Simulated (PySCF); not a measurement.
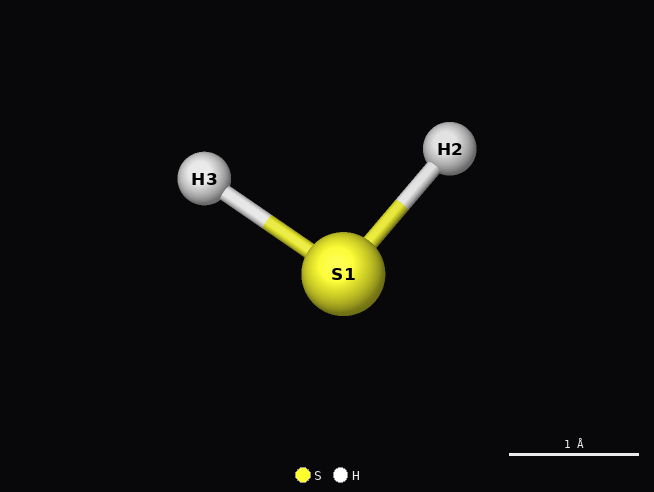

Numbered structure. The computed structure is the end point of a PBE0-D4/def2-TZVP optimisation. No frequency run is at hand to confirm it as a minimum.

Give these bond angles: H2–S1–H3.

| angle | degrees |
| --- | --- |
| H2–S1–H3 | 92.3 |

Cost: the PBE0-D4/def2-TZVP relaxation behind this (3 atoms in its input) needed 2.5 s on 4 threads of Arm Neoverse V1. The host was shared with other jobs.
